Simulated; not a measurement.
# Bond angles in amorphous 50ZnO–25In₂O₃–25Ga₂O₃ (mol %)

Amorphous 50ZnO–25In₂O₃–25Ga₂O₃ (mol %) at 5.90 g/cm³. 84 atoms were held at 2600 K for 0.7 ps with the machine-learned potential MACE-MP-0b2 and cooled to 300 K within 2.7 ps, which gives the atoms little time to settle. After that the atoms were relaxed with PBE in the fixed cell.

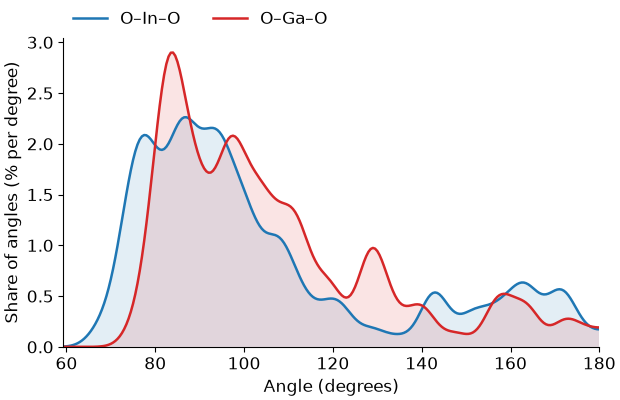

The O–In–O angles average 104.7° with a standard deviation of 29.4°; 8 of the 12 In atoms have six neighbours and 4 five, counted to 2.8 Å. The O–Ga–O angles average 106.6° with a standard deviation of 24.8°; 7 of the 12 Ga atoms have five neighbours, 4 four and 1 six, counted to 2.4 Å. The curves are smoothed by 3°.

Values given without a source come from calculations.

Cost of the run (relaxation of atoms, PBE, ZnInGaO4, 84 atoms, k-mesh 1×1×1, cutoff 420 eV): 4 min of wall time on 4 threads of Arm Neoverse V2, shared host.
